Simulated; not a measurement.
CH₅Al₂NO (SMILES N=[CH][AlH][AlH][OH])

```yaml
atoms:
  - { symbol: N, position_ang: [1.9448, -0.4659, -0.6593] }
  - { symbol: C, position_ang: [1.3045, -1.4457, -0.1436] }
  - { symbol: Al, position_ang: [-0.5490, -1.3205, 0.5593] }
  - { symbol: Al, position_ang: [-1.4444, 1.0781, 0.3149] }
  - { symbol: O, position_ang: [-0.1941, 1.9717, -0.4448] }
  - { symbol: H, position_ang: [1.3817, 0.3975, -0.6633] }
  - { symbol: H, position_ang: [1.8676, -2.4018, -0.1150] }
  - { symbol: H, position_ang: [-1.2599, -2.6085, 1.1594] }
  - { symbol: H, position_ang: [-2.7879, 1.8427, 0.6862] }
  - { symbol: H, position_ang: [-0.1802, 2.9010, -0.6908] }
```

Method: RKS CAM-B3LYP-D4/def2-SVP.

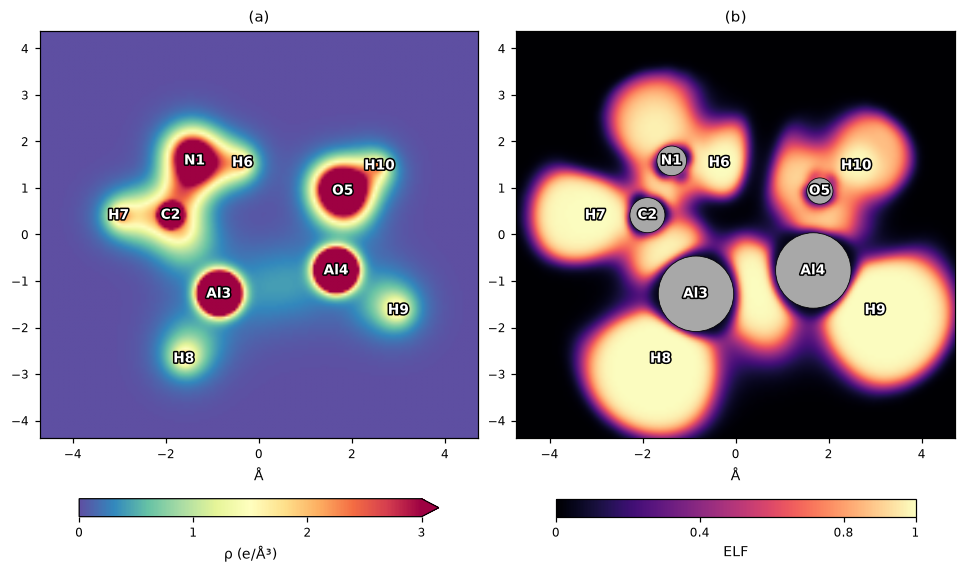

Figure 1. (a) electron density; (b) ELF on the molecular plane. Grey discs cover the atomic cores in the ELF map.

**Read the bonding off the picture.**

- The plane passes through N, C, Al, O and H nuclei.
- C–N (1.28 Å): ρ is about 2.8 e/Å³ halfway; the ELF peaks at about 0.90 between the atoms: localised, covalent bonding.
- Al–O (1.71 Å): ρ is about 0.81 e/Å³ halfway; the ELF peaks at about 0.85 in the valence shell of O, 0.6 Å from its nucleus, and is about 0.35 at the midpoint.
- C–Al (1.99 Å): ρ is about 0.71 e/Å³ halfway; the ELF peaks at about 1 between the atoms (a polar covalent bond).
- Al–Al (2.57 Å): ρ at the midpoint is about 0.42 e/Å³; the ELF peaks at about 1 between the atoms; a shared electron pair.
- O–H (0.96 Å): ρ is about 3.7 e/Å³ halfway; the ELF climbs to about 1 towards the hydrogen, as it does in any bond to H; a covalent bond by its length.
- The ELF also peaks beside N1, away from the bonds: lone-pair regions.

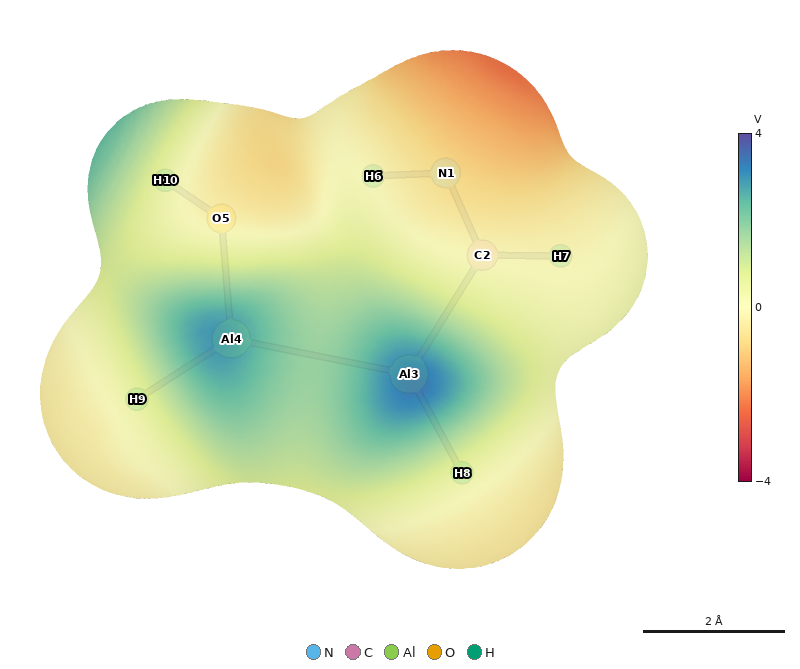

Figure 2. The molecular electrostatic potential painted on the density surface at 0.002 e/bohr³, seen across its widest extent; red is negative and blue positive.

**Describe the electrostatic potential map.**

The most negative region (about −2.3 V) lies over N1, the most positive (about +3.3 V) over Al3. N1 is a likely acceptor of a hydrogen bond.

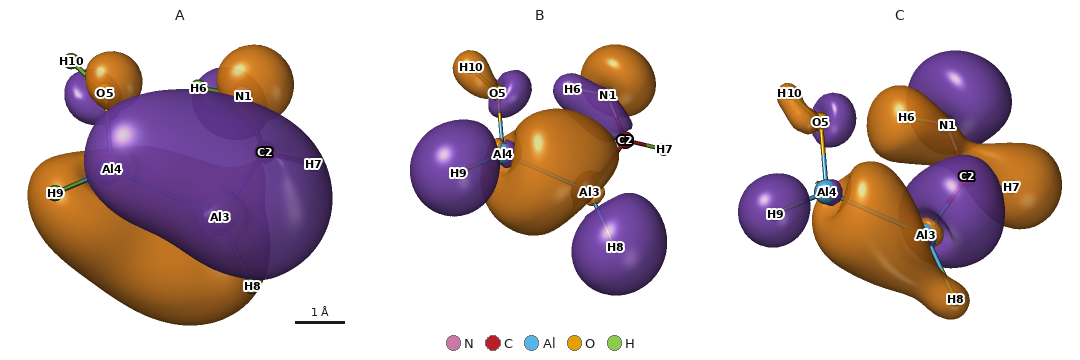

Figure 3. Three frontier orbitals at ±0.06 Å⁻³ᐟ² (orange and purple are the two phases), in no order.

**Which picture is the HOMO−1, the HOMO and the LUMO?**

B is the HOMO−1 (−8.50 eV). Its weight (Hirshfeld) is mainly on Al3 (about 30 %), Al4 (about 30 %), H8 (about 15 %), H9 (about 10 %) and N1 (about 10 %); it is symmetric in the molecular plane (an in-plane orbital: σ, lone-pair or in-plane π type). C is the HOMO (−7.43 eV). Its weight (Hirshfeld) is mainly on N1 (about 40 %), C2 (about 20 %), Al3 (about 15 %), H7 (about 5 %) and Al4 (about 5 %); it is symmetric in the molecular plane (an in-plane orbital: σ, lone-pair or in-plane π type). A is the LUMO (−1.60 eV). By Hirshfeld shares it lies mainly on Al3 (about 50 %), Al4 (about 30 %) and N1 (about 5 %); it changes sign across the molecular plane (π type); π-bonding across Al3–Al4.

**What is the HOMO–LUMO gap?**

5.83 eV between the orbital energies.

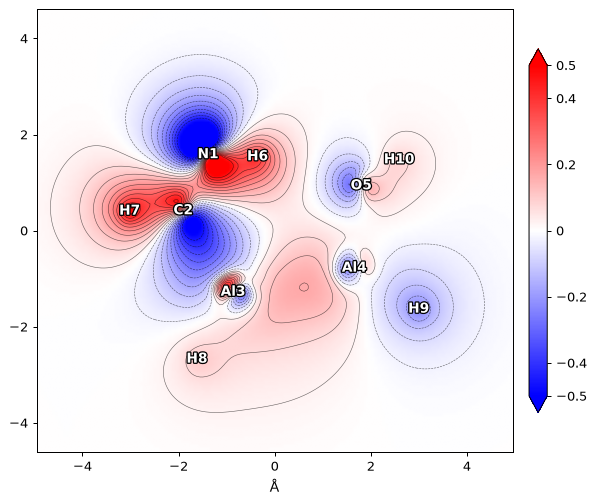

Figure 4. One frontier orbital on the molecular plane (values in Å⁻³ᐟ²; the overall sign is arbitrary).

**Which orbital is it: HOMO or LUMO?**

The HOMO, at −7.43 eV. Its weight (Hirshfeld) is mainly on N1 (about 40 %), C2 (about 20 %), Al3 (about 15 %), H7 (about 5 %) and Al4 (about 5 %); it is symmetric in the molecular plane (an in-plane orbital: σ, lone-pair or in-plane π type).

The CAM-B3LYP-D4/def2-SVP relaxation behind this (10 atoms in its input) took 71 s on 2 threads of Arm Neoverse N1, with a peak memory of 0.26 GiB. Command: `dft run input.yaml --threads 2 --pin off --max-ram 3072MiB --backend cpu --events-out ev --progress --plain --runs-dir out`. The host was shared, so the time is rough. The program was a development build.
